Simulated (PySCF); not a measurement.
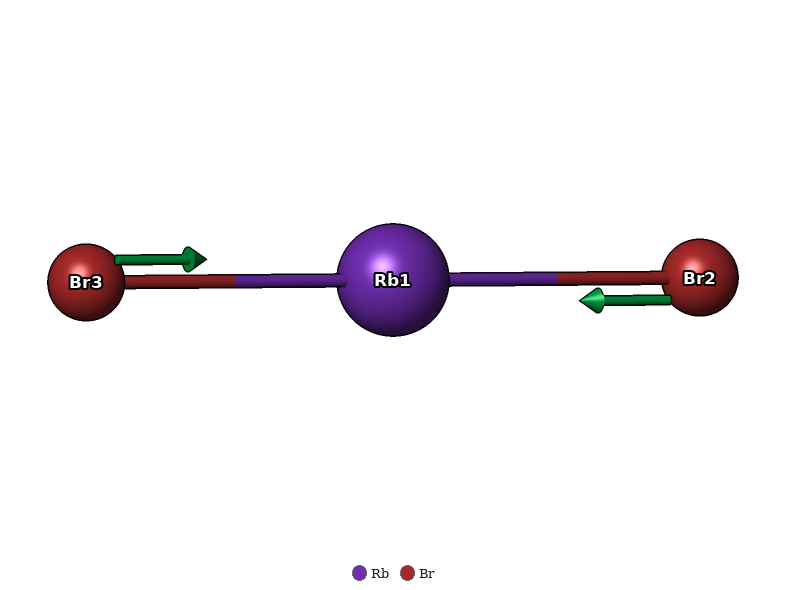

The arrows show one normal mode. The species has charge −1 and is a spin singlet. Harmonic vibrations computed with RKS-based PBE0, Rb def2-TZVPD with ECP28, Br def2-TZVPD; scalar-relativistic core potentials; density fitting (PySCF 2.14.0) at a stationary point of the same level.

**Describe the motion.**

Mostly in-phase stretching of 2 Rb–Br bonds.

**At what wavenumber does it lie?**

94 cm⁻¹, symmetry σg+ in D∞h, infrared intensity 0.0 km/mol; it is mode 3 of 4 counted from the lowest.

The run warned: a mode under 25 cm-1 is near the numerical noise. The lowest mode came out imaginary (8i cm⁻¹), within that noise, so this shape isn't shown to be a minimum.

Timing: the PySCF run behind this (3 atoms in its input) needed 40 s (wall time) on 4 threads (processor not recorded).
